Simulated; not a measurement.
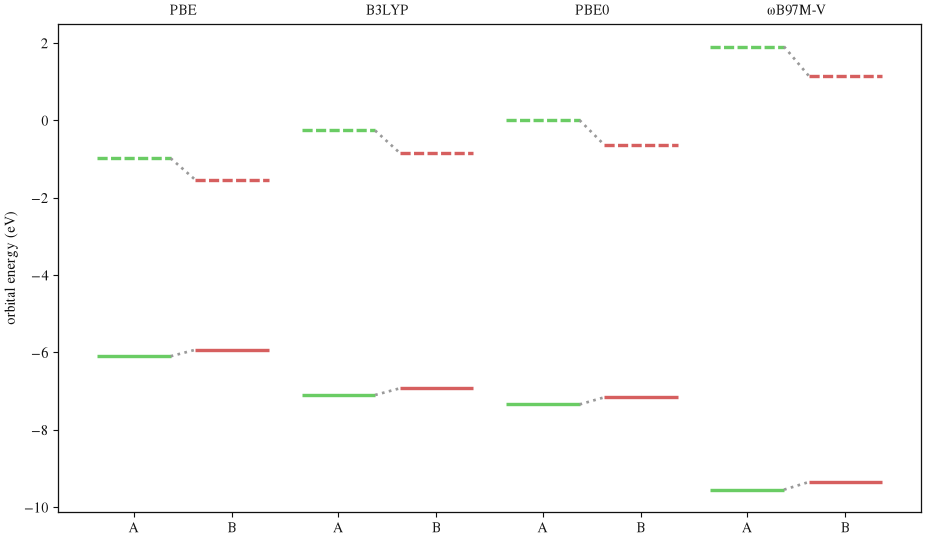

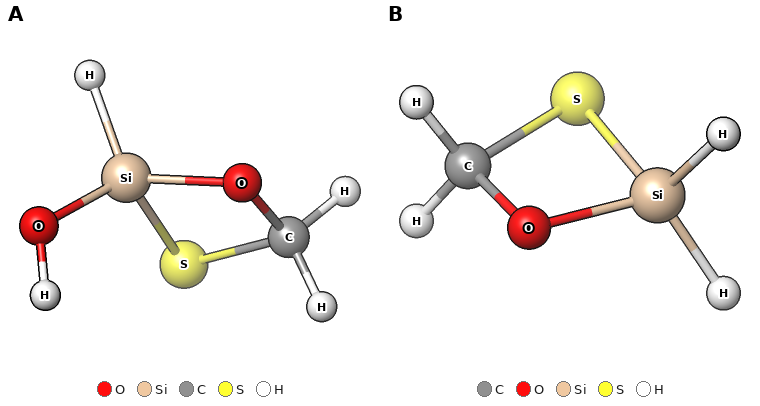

One change: A, CH₄O₂SSi (SMILES O[Si@H]1OCS1), becomes B, CH₄OSSi (SMILES C1O[SiH2]S1). OH on Si is replaced by H. HOMO (solid) and LUMO (dashed) computed in def2-TZVPP at PBE0-D4/def2-TZVP geometries, both minima by their frequencies, gas phase. Empty levels above zero depend strongly on the basis.

Question: What does the change do to HOMO and LUMO?

Answer: PBE: the HOMO rises by 0.17 eV, the LUMO falls by 0.55 eV, and the separation goes from 5.12 to 4.40 eV. B3LYP: the HOMO rises by 0.17 eV, the LUMO falls by 0.58 eV, and the separation goes from 6.84 to 6.09 eV. PBE0: the HOMO rises by 0.18 eV, the LUMO falls by 0.63 eV, and the separation goes from 7.35 to 6.53 eV. ωB97M-V: the HOMO rises by 0.20 eV, the LUMO falls by 0.75 eV, and the separation goes from 11.45 to 10.51 eV.

Question: Do the functionals agree on the effect?

Answer: They agree on the direction for both levels; the HOMO shift lies between 0.17 and 0.20 eV and the LUMO shift between −0.75 and −0.55 eV, while the separations themselves differ by up to 6.3 eV between functionals.
